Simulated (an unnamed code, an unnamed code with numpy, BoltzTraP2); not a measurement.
## LuCuSe2 (invented, CuAu-ordered zincblende type): Seebeck coefficient, 300 K against p-type doping, fitted and tested on a withheld row

System: LuCuSe2 (invented, CuAu-ordered zincblende type), 1 Cu, 1 Lu and 2 Se in the cell, space group P-4m2. Cell as run: a = 4.215, b = 4.215, c = 5.638 Å, angles 90.0, 90.0, 90.0°, 4 atoms. From the study “LuCuSe2 (invented, CuAu-ordered zincblende type): band edges, effective masses and transport”.

Method: DFT PBEsol, scalar-relativistic, plane waves, PAW (unnamed code). Settings shared by all rows: cutoff 420 eV. Semilocal functionals usually give gaps that are too small, and light masses that are too light along with them. Spin–orbit coupling is left out, which can shift and split bands of the heavier elements. The structure was built on a prototype and is not known to exist; its stability against other structures was not tested.

Boltzmann transport in rigid bands with a constant relaxation time, without phonon drag. Mean of the diagonal.

Results; the value marked ? is withheld:

```csv
p-type doping (cm⁻³),"Seebeck coefficient, 300 K (μV/K)"
1.000e17,784.7
1.000e18,586.4
3.000e18,?
1.000e19,388.9
3.000e19,296.3
1.000e20,199.9
3.000e20,124.4
1.000e21,68.8
```

**Question.** Choose a law, fit it, and give the withheld Seebeck coefficient, 300 K (p-type doping = 3.000e18 cm⁻³).

**Law.** For a non-degenerate semiconductor the Seebeck coefficient moves by (k/e) ln 10 = 198 μV/K for each decade of carriers, a straight line in log10 n. Only rows with |S| over 200 μV/K (a picked bound, near the onset of degeneracy) and past any maximum of |S| are used. In symbols, S = c0 + c1 log10 n, with Seebeck coefficient, 300 K in μV/K.

**Fit.** Least squares on 4 rows: the means are 18.3693 for log10 n and 514.075 for the value; the sums about the means are Sxx = 3.63615 and Sxy = -717.454. So c1 = Sxy/Sxx = -197.312 and c0 = 514.075 − c1 × 18.3693 = 4138.54.

```csv
p-type doping (cm⁻³),log10 n,computed,fit,computed − fit
1.000e17,17,784.7,784.24,0.46
1.000e18,18,586.4,586.92,-0.52
1.000e19,19,388.9,389.61,-0.71
3.000e19,19.477,296.3,295.49,0.81
```

The slope is -197 μV/K a decade, 99 % of the non-degenerate 198.

**Prediction.** At p-type doping = 3.000e18 cm⁻³, log10 n = 18.477, so the law predicts 492.81 μV/K. The computed value is 491.9 μV/K, 0.91 below the prediction (0.2 % of it). The row lies between fitted rows, so this is an interpolation. The miss is 1.4 times the rms residual of the fit, 0.64.

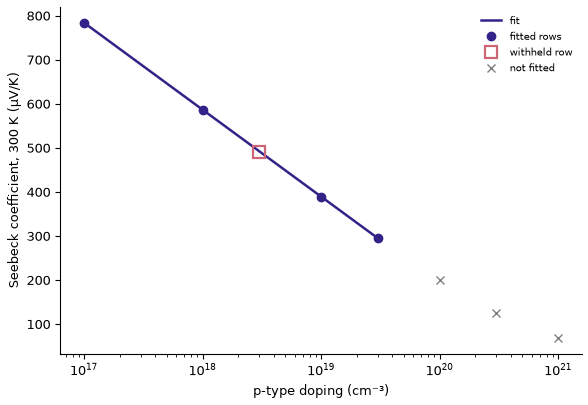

The rows, the fitted law and the withheld row.

Wall times in the study that this comes from, which may hold more runs than are used here (unnamed code, PBEsol, LuCuSe2, 4 atoms, cutoff 420 eV), all on 2 threads of AMD EPYC 9R45 (Zen 5), shared host:

| run | k-mesh | dense mesh | runs | wall time |
| --- | --- | --- | --- | --- |
| SCF | 4×4×4 | – | 1 | 2.2 s |
| cell relaxation | 4×4×4 | – | 1 | 14 s |
| cell relaxation | 6×6×6 | – | 2 | 15 to 17 s each |
| SCF, dense-mesh levels and bands, from a saved state | 6×6×6 | 14×14×10 | 1 | 17 s |
| SCF and states at listed k-points, from a saved state | 6×6×6 | – | 3 | 3.8 to 15 s each |

[Launcher and loader lines and one remark on files are left out of these logs.]

[Logs are printed without paths, hosts, clocks, repeated set-up lines and the standing remarks that a program may print on its own settings, such as how far it seeks lower states.]

[Hosts, paths, dates, database ids (printed as entryN), source tags and the programs' standing remarks are cut or masked in the printed files.]
